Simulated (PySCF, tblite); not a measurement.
# C6H12Ge2: geometry, infrared bands and NMR shifts

What infrared bands and NMR shifts should C6H12Ge2 (`C=[CH][Ge@H]([CH3])[GeH2][C]#CC`) show?

Computed with tblite 0.8.0 and PySCF 2.14.0, with density-fitted response routines of our own, on a single molecule in the gas phase. Atoms are numbered from 0 throughout.

### Step 1. The starting structure

20 atoms, charge 0, multiplicity 1; geometry from: force field or distance geometry start.

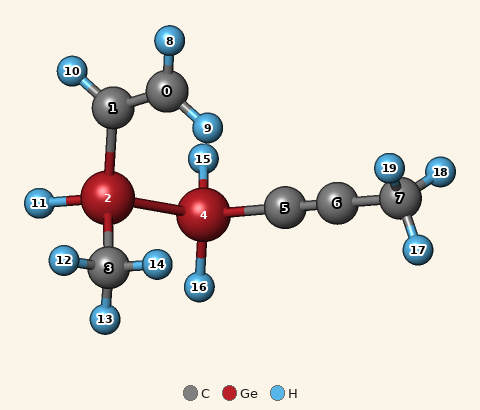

The starting geometry (carbon grey, germanium red, hydrogen blue), atoms numbered; sticks join atoms by distance.

### Step 2. Relaxing the molecule with GFN2-xTB

The job: settings as JSON, then the geometry in Å.

```
{"job": {"kind": "relax", "xc": "GFN2-xTB", "basis": "xTB"}, "charge": 0, "multiplicity": 1}
C     -1.315400    -0.228200    -1.982200
C     -2.052700    -0.917000    -1.115400
Ge    -1.702300    -0.783900     0.786100
C     -1.928000     1.076000     1.334400
Ge     0.526900    -1.482400     1.252000
C      1.718300    -0.364500     0.290700
C      2.478700     0.353700    -0.320400
C      3.397300     1.223700    -1.054900
H     -1.518900    -0.317400    -3.042900
H     -0.535700     0.435200    -1.642300
H     -2.841900    -1.578700    -1.456400
H     -2.712000    -1.682200     1.559000
H     -2.965400     1.405800     1.128700
H     -1.735100     1.146800     2.430500
H     -1.206100     1.714700     0.797600
H      0.712800    -2.948500     0.799900
H      0.805500    -1.357500     2.768100
H      3.762100     2.016800    -0.390600
H      4.247600     0.624900    -1.426700
H      2.859000     1.673500    -1.911500
```

Run with:

```console
> OMP_NUM_THREADS=1 python probes_run.py task.json out
```

The driver reads the jobs from task.json and runs them one after another.

Output:

```text
step      E/eV     max force
  0    -617.53346    0.850
  1    -617.58872    0.552
  2    -617.61024    1.782
  3    -617.62980    0.999
  4    -617.64471    0.485
  5    -617.65667    0.240
  6    -617.66688    0.309
  7    -617.67207    0.258
  8    -617.68072    0.213
  9    -617.68588    0.189
 10    -617.68919    0.123
 11    -617.69068    0.079
 12    -617.69179    0.073
 13    -617.69296    0.133
 14    -617.69421    0.150
 15    -617.69517    0.104
 16    -617.69574    0.054
 17    -617.69610    0.047
 18    -617.69641    0.055
 19    -617.69673    0.059
 20    -617.69704    0.041
 21    -617.69733    0.045
 22    -617.69761    0.041
 23    -617.69789    0.056
 24    -617.69817    0.047
 25    -617.69839    0.043
 26    -617.69857    0.043
 27    -617.69875    0.036
 28    -617.69894    0.032
 29    -617.69918    0.036
 30    -617.69943    0.043
 31    -617.69969    0.048
 32    -617.69992    0.042
 33    -617.70011    0.028
 34    -617.70025    0.029
 35    -617.70037    0.028
 36    -617.70052    0.041
 37    -617.70070    0.052
 38    -617.70090    0.051
 39    -617.70109    0.039
 40    -617.70125    0.031
 41    -617.70138    0.034
 42    -617.70152    0.036
 43    -617.70165    0.027
 44    -617.70175    0.022
 45    -617.70184    0.025
 46    -617.70194    0.032
 47    -617.70207    0.037
 48    -617.70221    0.033
 49    -617.70235    0.026
 50    -617.70247    0.026
 51    -617.70259    0.033
 52    -617.70274    0.042
 53    -617.70291    0.043
 54    -617.70306    0.034
 55    -617.70318    0.029
 56    -617.70330    0.028
 57    -617.70350    0.038
 58    -617.70383    0.048
 59    -617.70425    0.050
 60    -617.70462    0.039
 61    -617.70488    0.040
 62    -617.70512    0.042
 63    -617.70547    0.047
 64    -617.70606    0.079
 65    -617.70636    0.110
 66    -617.70752    0.079
 67    -617.70844    0.068
 68    -617.70919    0.073
 69    -617.70986    0.068
 70    -617.71114    0.064
 71    -617.71233    0.089
 72    -617.71345    0.086
 73    -617.71466    0.090
 74    -617.71459    0.212
 75    -617.71637    0.074
 76    -617.71693    0.061
 77    -617.71794    0.059
 78    -617.71830    0.068
 79    -617.71890    0.057
 80    -617.71935    0.053
 81    -617.71980    0.047
 82    -617.72017    0.044
 83    -617.72053    0.060
 84    -617.72096    0.063
 85    -617.72136    0.080
 86    -617.72172    0.065
 87    -617.72212    0.043
 88    -617.72282    0.075
 89    -617.72319    0.055
 90    -617.72382    0.045
 91    -617.72442    0.040
 92    -617.72479    0.048
 93    -617.72532    0.063
 94    -617.72574    0.057
 95    -617.72631    0.053
 96    -617.72664    0.046
 97    -617.72704    0.047
 98    -617.72739    0.038
 99    -617.72774    0.037
100    -617.72807    0.043
101    -617.72842    0.058
102    -617.72875    0.060
103    -617.72887    0.106
104    -617.72927    0.047
105    -617.72948    0.036
106    -617.72976    0.039
107    -617.72987    0.095
108    -617.73003    0.042
109    -617.73013    0.042
110    -617.73021    0.027
111    -617.73030    0.028
112    -617.73037    0.020
113    -617.73044    0.029
114    -617.73052    0.028
115    -617.73062    0.027
116    -617.73071    0.019
117    -617.73078    0.017
118    -617.73082    0.014
119    -617.73086    0.013
120    -617.73091    0.017
121    -617.73098    0.016
122    -617.73106    0.018
123    -617.73115    0.022
124    -617.73126    0.032
125    -617.73139    0.042
126    -617.73153    0.039
127    -617.73167    0.036
128    -617.73178    0.031
129    -617.73187    0.029
130    -617.73196    0.035
131    -617.73209    0.031
132    -617.73223    0.034
133    -617.73233    0.024
134    -617.73237    0.011
135    -617.73239    0.008
```

The steps of the relaxation: (not every step is listed)

| step | energy from step 0 (eV) | largest force (eV/Å) |
| --- | --- | --- |
| 0 | 0.0000 | 0.8496 |
| 1 | -0.0553 | 0.5519 |
| 2 | -0.0768 | 1.7820 |
| 3 | -0.0963 | 0.9992 |
| 4 | -0.1113 | 0.4849 |
| 5 | -0.1232 | 0.2396 |
| 6 | -0.1334 | 0.3089 |
| 7 | -0.1386 | 0.2577 |
| 8 | -0.1473 | 0.2126 |
| 20 | -0.1636 | 0.0414 |
| 32 | -0.1665 | 0.0420 |
| 44 | -0.1683 | 0.0220 |
| 56 | -0.1698 | 0.0279 |
| 68 | -0.1757 | 0.0731 |
| 80 | -0.1859 | 0.0532 |
| 92 | -0.1913 | 0.0478 |
| 104 | -0.1958 | 0.0474 |
| 116 | -0.1973 | 0.0191 |
| 128 | -0.1983 | 0.0306 |
| 130 | -0.1985 | 0.0346 |
| 131 | -0.1986 | 0.0312 |
| 132 | -0.1988 | 0.0340 |
| 133 | -0.1989 | 0.0242 |
| 134 | -0.1989 | 0.0114 |
| 135 | -0.1989 | 0.0077 |

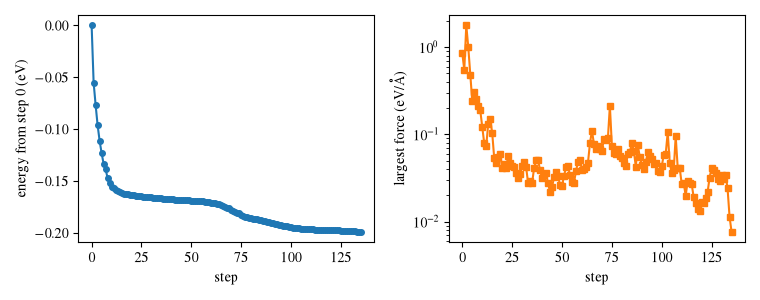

Energy and force, step by step.

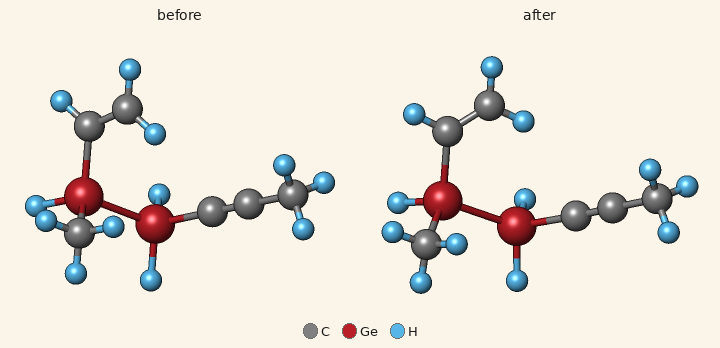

Before and after, at one scale.

Distances of close pairs at the start and the end, largest changes first:

| bond | before (Å) | after (Å) | change (Å) |
| --- | --- | --- | --- |
| Ge4–H16 | 1.547 | 1.510 | -0.036 |
| Ge4–H15 | 1.545 | 1.510 | -0.035 |
| Ge2–H11 | 1.557 | 1.525 | -0.032 |
| Ge2–C3 | 1.952 | 1.981 | +0.029 |
| C3–H13 | 1.115 | 1.087 | -0.028 |
| Ge2–Ge4 | 2.382 | 2.408 | +0.026 |
| C1–Ge2 | 1.938 | 1.960 | +0.022 |
| C3–H12 | 1.108 | 1.087 | -0.021 |

The next job starts from the end point, and lists it.

### Step 3. Harmonic vibrations with GFN2-xTB

The job: settings as JSON, then the geometry in Å.

```
{"job": {"kind": "ir", "xc": "GFN2-xTB", "basis": "xTB"}, "charge": 0, "multiplicity": 1}
C     -1.206677    -0.685576    -2.095621
C     -2.133074    -0.601509    -1.156268
Ge    -1.736147    -0.680165     0.761768
C     -2.190861     1.048151     1.617369
Ge     0.544025    -1.345488     1.156069
C      1.815202    -0.270431     0.245723
C      2.580664     0.429003    -0.370746
C      3.520200     1.253731    -1.099844
H     -1.435002    -0.633511    -3.150522
H     -0.162683    -0.810808    -1.842429
H     -3.169901    -0.473856    -1.442714
H     -2.682466    -1.718753     1.354333
H     -3.226610     1.313866     1.424742
H     -2.045220     0.996149     2.693329
H     -1.557301     1.840246     1.225964
H      0.849387    -2.762845     0.733210
H      0.943775    -1.284813     2.611239
H      3.916934     2.032256    -0.448614
H      4.346476     0.643002    -1.463450
H      3.024129     1.722030    -1.949903
```

Output:

```text
mode    cm-1     km/mol
  1       6.2      0.08
  2      18.7      0.01
  3      37.5      0.02
  4      52.5      0.11
  5      83.1      0.73
  6     107.0      1.72
  7     121.1      0.52
  8     133.4      2.38
  9     141.8      3.35
 10     184.1     16.55
 11     240.7      1.95
 12     298.0     18.64
 13     308.9      1.50
 14     317.5      5.25
 15     350.4     21.83
 16     416.9     29.23
 17     458.1     16.55
 18     542.7     35.15
 19     571.8     56.96
 20     597.4    153.89
 21     634.0    130.65
 22     648.7    438.67
 23     669.7    132.66
 24     770.6    108.28
 25     812.5    128.58
 26     842.1    218.06
 27     914.5     15.60
 28     989.6     10.33
 29    1016.4      6.73
 30    1017.3      3.20
 31    1019.2     12.77
 32    1062.1      0.93
 33    1241.1      8.79
 34    1318.7      1.47
 35    1383.1      1.91
 36    1406.4      0.99
 37    1451.2      5.80
 38    1452.3      6.89
 39    1461.0      0.17
 40    1462.3      0.53
 41    1657.6      3.31
 42    1824.9    626.64
 43    1882.2    394.35
 44    1941.8    583.12
 45    2301.3    133.70
 46    3001.7     18.48
 47    3002.8     17.78
 48    3009.4     26.73
 49    3011.1     23.76
 50    3011.2     15.23
 51    3014.4     24.44
 52    3017.2     59.88
 53    3044.8     24.60
 54    3069.3     72.74
```

The strongest bands and the atoms that carry them (share of the mass-weighted mode):

| cm⁻¹ | km/mol | atoms |
| --- | --- | --- |
| 597 | 153.9 | H11 71 % |
| 649 | 438.7 | H16 41 %, H11 36 % |
| 670 | 132.7 | H11 32 %, H16 26 %, H15 24 % |
| 842 | 218.1 | H15 43 %, H16 42 % |
| 1825 | 626.6 | H11 98 % |
| 1882 | 394.4 | H15 50 %, H16 49 % |
| 1942 | 583.1 | H16 50 %, H15 49 % |
| 2301 | 133.7 | C6 54 %, C5 44 % |

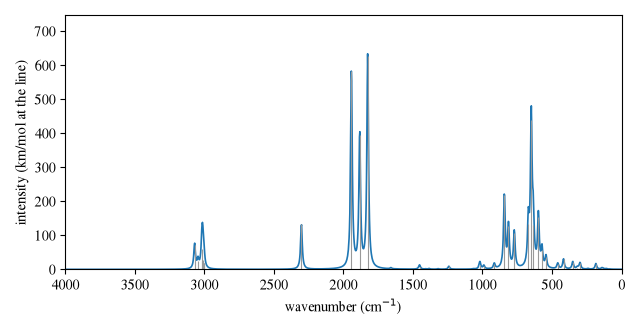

The infrared spectrum from these modes, unscaled. Lines are broadened to a width of 14 cm⁻¹ (Lorentzian).

### Step 4. Nuclear shieldings: PBE0/pcSseg-1

The job, as its differences from that of step 3:

```diff
@@ -1,2 +1,2 @@
-{"job": {"kind": "ir", "xc": "GFN2-xTB", "basis": "xTB"}, "charge": 0, "multiplicity": 1}
+{"job": {"kind": "nmr", "xc": "PBE0", "basis": "pcSseg-1"}, "charge": 0, "multiplicity": 1}
 C     -1.206677    -0.685576    -2.095621
```

Method: GIAO PBE0/pcSseg-1 NMR shielding, non-relativistic, gas phase.

Output:

```text
coarse grid: 75576 points
cycle   1  E = -4388.3630444471  dE = -6.686e-01  |g| = 1.286e+00  |ddm| = 4.534e+00
cycle   2  E = -4388.2981978884  dE =  6.485e-02  |g| = 1.329e+00  |ddm| = 1.627e+00
cycle   3  E = -4388.5074002933  dE = -2.092e-01  |g| = 1.324e-01  |ddm| = 1.028e+00
cycle   4  E = -4388.5098085500  dE = -2.408e-03  |g| = 7.147e-02  |ddm| = 1.741e-01
cycle   5  E = -4388.5109621816  dE = -1.154e-03  |g| = 2.144e-02  |ddm| = 6.008e-02
cycle   6  E = -4388.5110831815  dE = -1.210e-04  |g| = 4.059e-03  |ddm| = 2.100e-02
cycle   7  E = -4388.5110862977  dE = -3.116e-06  |g| = 1.583e-03  |ddm| = 3.932e-03
final grid: 157792 points
cycle   8  E = -4388.5111098600  dE =  1.094e-06  |g| = 2.625e-03  |ddm| = 4.557e-03
cycle   9  E = -4388.5111059469  dE =  3.913e-06  |g| = 4.675e-03  |ddm| = 5.693e-03
cycle  10  E = -4388.5111116691  dE = -5.722e-06  |g| = 3.041e-04  |ddm| = 3.600e-03
cycle  11  E = -4388.5111116892  dE = -2.017e-08  |g| = 9.182e-05  |ddm| = 3.075e-04
cycle  12  E = -4388.5111116911  dE = -1.899e-09  |g| = 2.113e-05  |ddm| = 7.464e-05
cycle  13  E = -4388.5111116912  dE = -9.368e-11  |g| = 1.693e-06  |ddm| = 1.661e-05
converged SCF energy = -4388.5111116912

GIAO shielding tensors (ppm)
atom      isotropic    diamagn.    paramagn.     s11        s22        s33       span
  0 C       43.740     258.725    -214.985    -77.988     50.711    158.497    236.485
  1 C       42.373     261.489    -219.117    -72.897     32.636    167.378    240.275
  2 Ge    1467.570    2754.898   -1287.327   1374.339   1495.583   1532.789    158.450
  3 C      188.951     251.415     -62.465    181.600    190.215    195.037     13.438
  4 Ge    1621.276    2755.442   -1134.166   1563.840   1621.559   1678.431    114.591
  5 C      106.802     271.319    -164.516     21.843     24.875    273.689    251.846
  6 C       71.894     273.418    -201.524    -25.648    -24.460    265.788    291.435
  7 C      180.663     252.088     -71.424    171.814    172.357    197.819     26.004
  8 H       25.217      30.122      -4.905     22.764     24.089     28.800      6.036
  9 H       25.191      36.303     -11.112     21.689     23.997     29.888      8.199
 10 H       25.029      30.983      -5.954     23.380     23.475     28.231      4.850
 11 H       27.257      29.392      -2.135     21.143     21.608     39.019     17.876
 12 H       31.139      29.142       1.997     25.531     27.913     39.974     14.444
 13 H       31.374      29.931       1.443     25.891     28.459     39.771     13.880
 14 H       31.120      33.381      -2.261     25.642     29.570     38.149     12.508
 15 H       27.438      29.094      -1.656     20.358     22.441     39.515     19.157
 16 H       27.596      28.941      -1.345     20.581     22.639     39.568     18.986
 17 H       29.652      27.797       1.855     24.449     27.884     36.622     12.173
 18 H       29.642      25.810       3.832     24.408     27.765     36.754     12.345
 19 H       29.698      32.040      -2.342     24.288     28.648     36.159     11.870
```

It took 1.9 min on 1 thread of Arm Neoverse N1, shared host; peak memory 1.2 GiB.

Shifts follow as δ = σ(reference) − σ, with reference shieldings (ppm) from runs at the same level and on the same kind of geometry: 1H TMS 31.72, 13C TMS 186.9, 73Ge GeMe4 1331. The references are single molecules in the gas phase. Atoms listed in one row are averaged.

| atoms | environment | σ (ppm) | δ (ppm) |
| --- | --- | --- | --- |
| C1 | alkene CH | 42.4 | 144.6 |
| C0 | terminal =CH2 carbon | 43.7 | 143.2 |
| C6 | alkyne carbon | 71.9 | 115.0 |
| C5 | alkyne carbon | 106.8 | 80.1 |
| C7 | propargylic methyl carbon | 180.7 | 6.3 |
| C3 | methyl carbon bonded to Ge | 189.0 | -2.0 |
| H10 | hydrogen on an alkene CH | 25.03 | 6.69 |
| H9 | hydrogen on a terminal =CH2 carbon | 25.19 | 6.53 |
| H8 | hydrogen on a terminal =CH2 carbon | 25.22 | 6.50 |
| H11 | hydrogen on a germanium bonded to 2 C, Ge | 27.26 | 4.46 |
| H15 | hydrogen on a germanium bonded to C, Ge | 27.44 | 4.28 |
| H16 | hydrogen on a germanium bonded to C, Ge | 27.60 | 4.12 |
| H17, H18, H19 | hydrogen on a propargylic methyl carbon | 29.66 | 2.05 |
| H12, H13, H14 | hydrogen on a methyl carbon bonded to Ge | 31.21 | 0.51 |
| Ge2 | germanium bonded to 2 C, Ge, H | 1468 | -137 |
| Ge4 | germanium bonded to C, Ge, 2 H | 1621 | -290 |

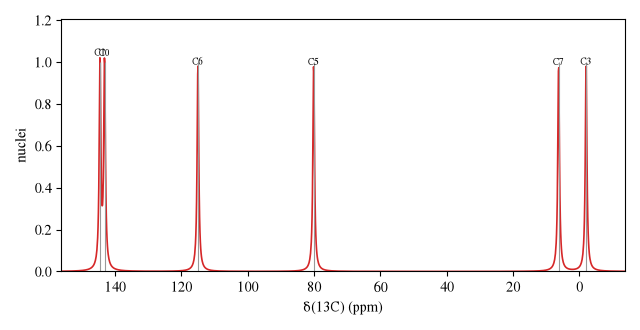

13C lines at the computed shifts, without couplings. Lines are broadened to a width of 0.59 ppm (Lorentzian).

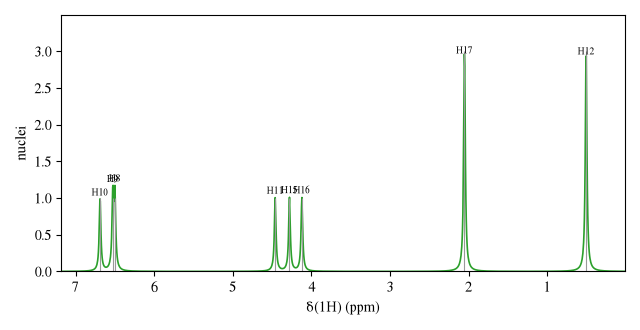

1H lines at the computed shifts, without couplings. Lines are broadened to a width of 0.02 ppm (Lorentzian).

Charges from the same density, by scheme (e):

| atoms | Mulliken | IAO | Hirshfeld | ESP fit |
| --- | --- | --- | --- | --- |
| C0 | -0.13 | -0.28 | -0.09 | -0.30 |
| C1 | -0.51 | -0.37 | -0.13 | -0.36 |
| Ge2 | 0.43 | 0.54 | 0.29 | 0.52 |
| C3 | -0.54 | -0.67 | -0.20 | -0.48 |
| Ge4 | 0.26 | 0.38 | 0.25 | 0.05 |
| C5 | -0.35 | -0.34 | -0.19 | -0.30 |
| C6 | -0.28 | -0.01 | -0.04 | 0.16 |
| C7 | -0.16 | -0.44 | -0.10 | -0.58 |

IAO charges:

C0 -0.28; C1 -0.37; Ge2 0.54; C3 -0.67; Ge4 0.38; C5 -0.34; C6 -0.01; C7 -0.44; H8 0.15; H9 0.15; H10 0.15; H11 -0.09; H12 0.16; H13 0.15; H14 0.16; H15 -0.07; H16 -0.07; H17 0.17; H18 0.17; H19 0.17

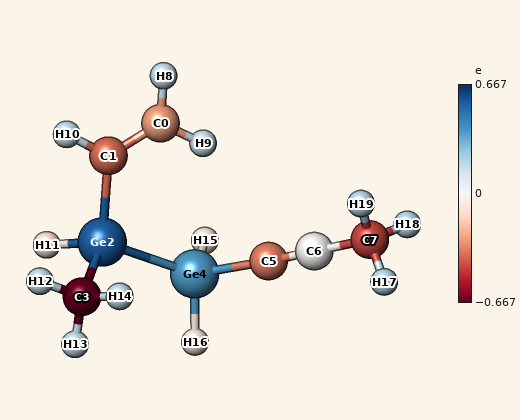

IAO charges, as colours on the atoms.

Mayer bond orders: C0–C1 1.96, C1–Ge2 0.89, Ge2–C3 1.00, Ge2–Ge4 0.93, Ge4–C5 0.81, C5–C6 2.77, C6–C7 1.17.

### Step 5. Outcome

| quantity | value |
| --- | --- |
| strongest single infrared mode (GFN2-xTB) | 1825 cm⁻¹, 627 km/mol |
| zero-point energy (GFN2-xTB) | 90.6 kcal/mol |
| 13C shifts against TMS (PBE0/pcSseg-1) | 144.6, 143.2, 115.0, 80.1, 6.3, -2.0 ppm |
| 1H shifts against TMS (PBE0/pcSseg-1, means over atoms taken as alike) | 6.69, 6.53, 6.50, 4.46, 4.28, 4.12, 2.05, 0.51 ppm |
| 73Ge shifts against GeMe4 (PBE0/pcSseg-1) | -137, -290 ppm |

What this shows: Over 135 steps the energy fell by 0.199 eV; of the close pairs, Ge4–H16 changed most, 1.547 to 1.510 Å. No mode is imaginary among the 54: a minimum at this level. The strongest single mode, at 1825 cm⁻¹, moves mainly H11. Unscaled tight-binding wavenumbers are off by several per cent, some by more. Its intensities can rank the bands wrongly. The most deshielded carbon is C1 (alkene CH), at 144.6 ppm: the olefinic region. The most deshielded hydrogen is H10 (hydrogen on an alkene CH), at 6.69 ppm: olefinic region. At PBE0/pcSseg-1: Shielding is most anisotropic at C6 (span 291 ppm, paramagnetic term -202 ppm). Spin-orbit coupling is left out, which matters for shieldings and couplings at and beside the heavy atoms.
